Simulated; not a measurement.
## Electronic structure of Hf2Pd2Se2Br2O3 in real space

Input file:

```
crystal:
  lattice:
    - [3.72613, 0.0, 0.0]
    - [-1.86306, 3.22692, 0.0]
    - [0.0, 0.0, 17.00867]
  atoms:
    - { symbol: Hf, position: [0.66667, 0.33333, 0.93385] }
    - { symbol: Hf, position: [0.33333, 0.66667, 0.06615] }
    - { symbol: Pd, position: [0.0, 0.0, 0.30298] }
    - { symbol: Pd, position: [0.0, 0.0, 0.69702] }
    - { symbol: Se, position: [0.33333, 0.66667, 0.22649] }
    - { symbol: Se, position: [0.66667, 0.33333, 0.77351] }
    - { symbol: Br, position: [0.66667, 0.33333, 0.39862] }
    - { symbol: Br, position: [0.33333, 0.66667, 0.60138] }
    - { symbol: O, position: [0.33333, 0.66667, 0.92689] }
    - { symbol: O, position: [0.66667, 0.33333, 0.07311] }
    - { symbol: O, position: [0.0, 0.0, 0.0] }
hamiltonian:
  xc: pbe
  pseudopotentials: { kind: paw }
kpoints:
  mp_grid: { grid: [8, 8, 2] }
scf:
  occupations: { method: fermi_dirac, width: 0.05 }
output:
  forces: true
  stress: true
  eigenvalues: true
  bader: true
  populations: true
  write_density: true
  write_potential: true
  elf: true
  volumetric_format: npy
```

Command:

```sh
dft run input.yaml --threads 8 --pin off --max-ram 20480MiB --backend cpu --events-out ev --progress --plain --runs-dir out
```

Below, planes, directions and counts refer to the conventional cell (a = 3.73 Å, b = 3.73 Å, c = 17.01 Å, α = 90.00°, β = 90.00°, γ = 120.00°).

Space group P-3m1; a generated structure, not necessarily the stable one.

Theory: Kohn-Sham DFT of a periodic cell, PBE, built-in PAW.

Core electrons are frozen (PAW), and the valence fields are smoothed inside the atomic spheres.

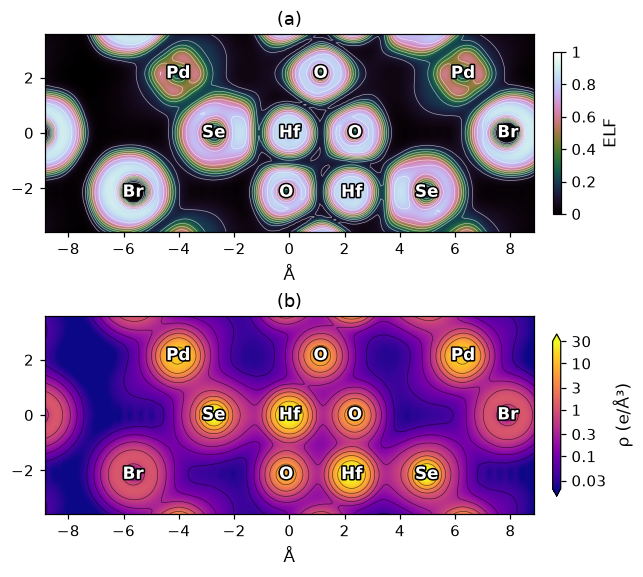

Figure 1. (a) electron localisation function; (b) valence charge density (pseudo) on the (110) plane of the conventional cell.

Q: What do the fields say about this system?

A:
- Atoms in the plane: Hf, Pd, Se, Br and O.
- Hf–O (2.15 Å): the density is about 0.63 e/Å³ at the midpoint; the ELF peaks at about 0.85 in the valence shell of O, 0.6 Å from its nucleus, and drops to about 0.15 between the two atoms (no localised pair shows between them).
- Pd–Se (2.51 Å): ρ is about 0.49 e/Å³ halfway; the ELF is about 0.40 at the midpoint.
- Pd–Br (2.70 Å): ρ at the midpoint is about 0.34 e/Å³; the ELF is about 0.30 at the midpoint and 0.15 at its lowest between the atoms.
- Hf–Se (2.73 Å): the density is about 0.39 e/Å³ at the midpoint; the ELF is about 0.55 at the midpoint.
- Hf–Hf (3.11 Å): ρ is about 0.16 e/Å³ halfway; the ELF is about 0.10 at the midpoint (no localised pair shows between them).
- Between the atoms the lowest density in this plane is 0.005 e/Å³.
- The features right at Hf and Pd lie inside the PAW spheres, where the map follows smoothed inner orbitals and isn't to be read closely.

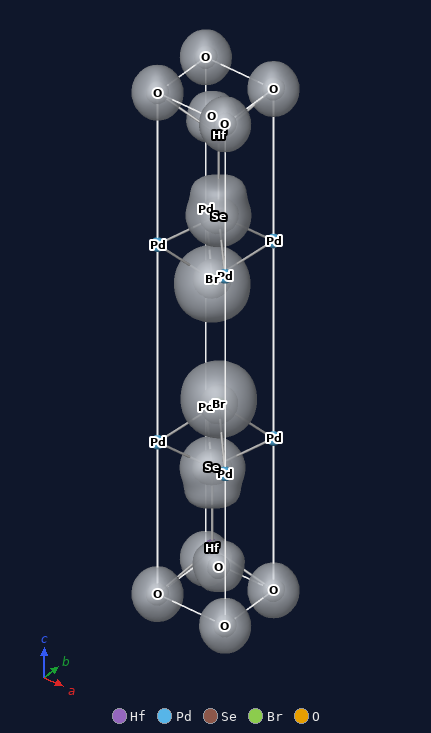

Figure 2. Isosurface of the ELF at 0.7 (grey), seen slightly off an axis. Core shells and regions of very low density are left out. Sticks mark near contacts.

Q: Where are the electrons localised?

A: The ELF exceeds this value in two regions wrapped around Br (the valence shell of each), three regions wrapped around O (the valence shell of each) and two regions wrapped around Se (the valence shell of each), counted in one cell of 11 atoms. Regions shared between cells count once.

Q: Does the calculation give a band gap?

A: It is metallic or semimetallic at this level of theory: no gap opens; semilocal functionals without U, or without the true magnetic order, often close the gap of such compounds.

Timing: the run behind this (11 atoms in its input) took 15 s on 8 threads of Arm Neoverse V1, with a peak memory of 1.2 GiB. The host was shared with other jobs. The program was a development build.
